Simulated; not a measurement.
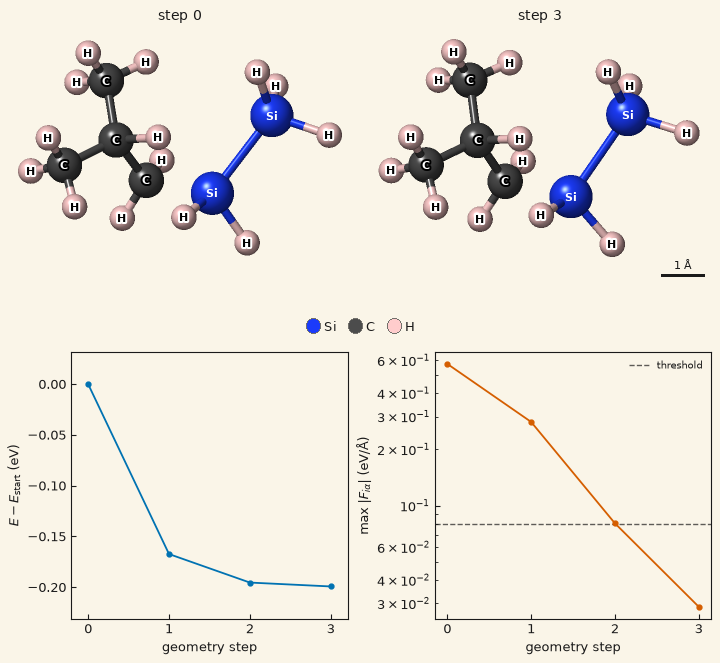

First and last geometry of a constrained relaxation of C4H14Si2, with the history of the run. The picture is a ball-and-stick view, seen at a tilt.

The reaction that was planned forms Si1–H6 and breaks Si1–C2, C3–H6 (atoms numbered from 1 in input order).

Theory: RKS PBE0-D4/def2-SVP. (held fixed: the distance between atoms 1 (Si) and 6 (H), the distance between atoms 1 (Si) and 2 (C), the distance between atoms 3 (C) and 6 (H), counting from 1; force threshold 0.08 eV/Å; at most 120 steps)

What do the curves and the structures tell?

Answer. It converged. Over 3 geometry steps the energy falls by 0.199 eV. The largest force component left free by the constraints goes from 0.57 to 0.029 eV/Å. An H atom moves most after the best rigid fit: 0.21 Å. Largest moves by element: H 0.21 Å, Si 0.11 Å, C 0.08 Å. Some distances before and after: Si–Si 2.304 → 2.352 Å, C–Si 2.646 → 2.611 Å, H–Si 1.465 → 1.498 Å, H–Si 1.491 → 1.518 Å. Among the angles between lasting bonds that change: H–Si–Si 123.9° → 117.4°, H–Si–H 101.2° → 105.1°, Si–Si–H 112.7° → 109.5°. The run took about 13 s of wall time on a shared GPU.

Hardware used: one NVIDIA H100 GPU, with 2 threads (processor not recorded). The GPU was shared with other jobs. The program was a development build.
